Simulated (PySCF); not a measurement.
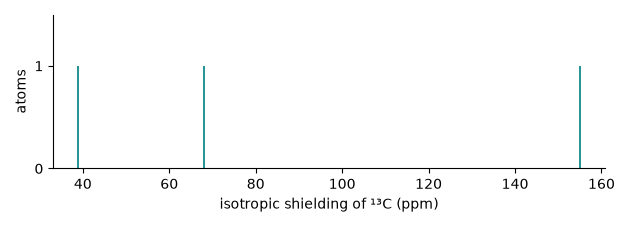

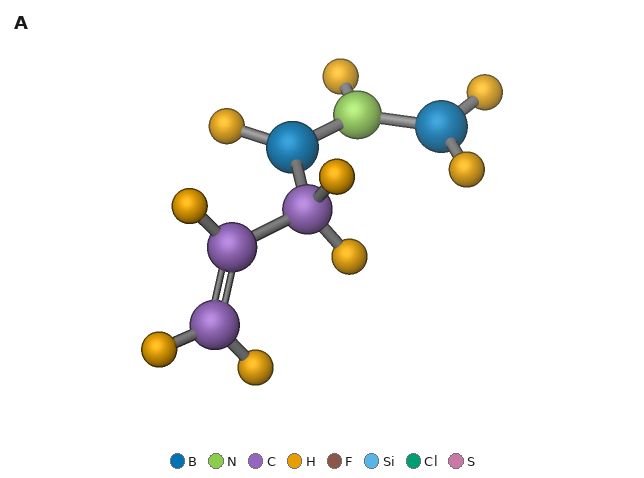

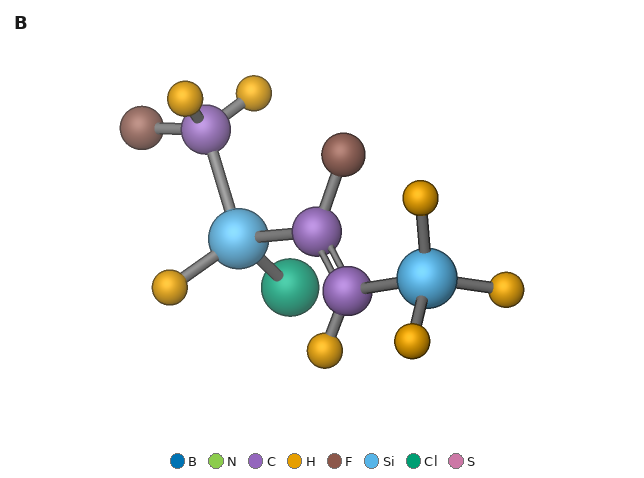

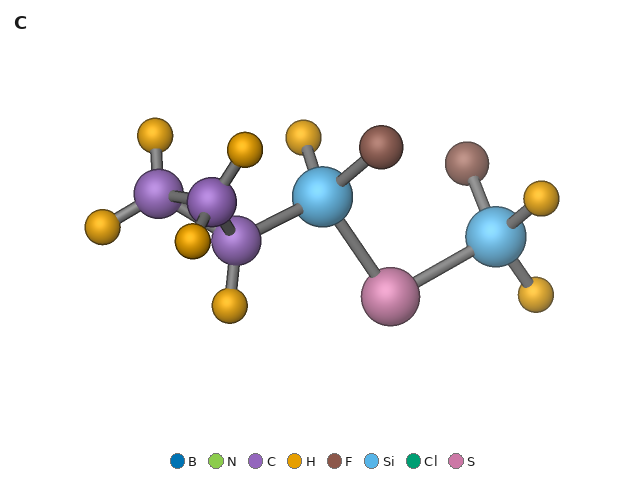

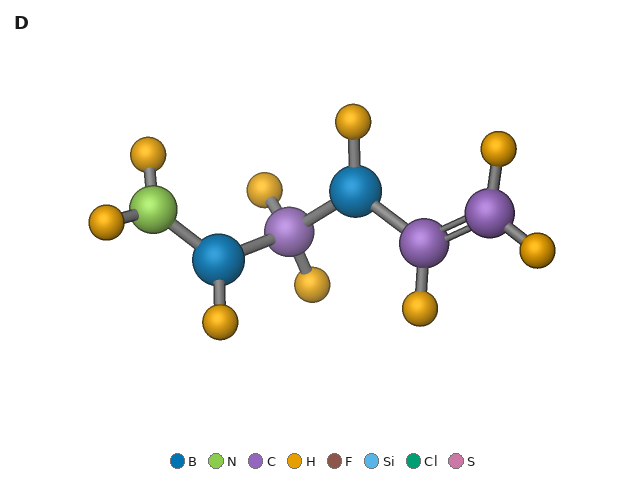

The sticks are computed shieldings of one of the molecules, for one fixed geometry (GFN2-xTB) with near-equal lines merged to their mean. Low shielding means a high chemical shift. Method: GIAO PBE0/pcSseg-1 NMR shielding, non-relativistic, gas phase (PySCF 2.14.0).

**Match the spectrum to a structure.**

A, `BNBCC=C`. Its 3 C atoms give lines at 38.9, 68.0, 154.9 ppm.

The geometry is semi-empirical. Around B, Si such bond lengths and angles can be off by a tenth of an ångström or more and by several degrees, and values that hang on the shape move with them.

Timing: 4 timed runs behind this (PBE0/pcSseg-1 NMR shielding; inputs of 15 to 16 atoms) took 44 s to 1.9 min of wall time each, on one thread of Intel Xeon at 2.5 GHz. The hosts were shared with other jobs.
